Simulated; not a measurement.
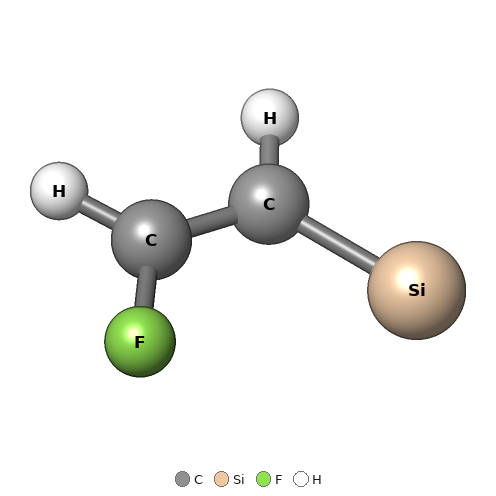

Figure made from data computed with an electronic-structure code.

Rendered structure (ball-and-stick style). Every bond is drawn as one stick, whatever its order.

State: charge +1, singlet.

What is the molecular formula?

Answer. C₂H₂FSi⁺, 6 atoms: 2 carbon, 2 hydrogen, 1 fluorine and 1 silicon.

How many atoms are distinct by symmetry?

Answer. 6: 1 C, 1 Si, 1 C, 1 F, 1 H, 1 H.

How many bonds of each kind are drawn?

Answer. 2 C–H, 1 C–Si, 1 C–F, 1 C–C. Sticks follow a distance rule.

Give the symmetry (Schoenflies symbol).

Answer. Cs.

Run time: a run of the PBE0-D4/def2-TZVP calculation behind this (6 atoms in its input) took 24 s on 2 threads of Arm Neoverse V2. The host was shared, and the program was a development build.
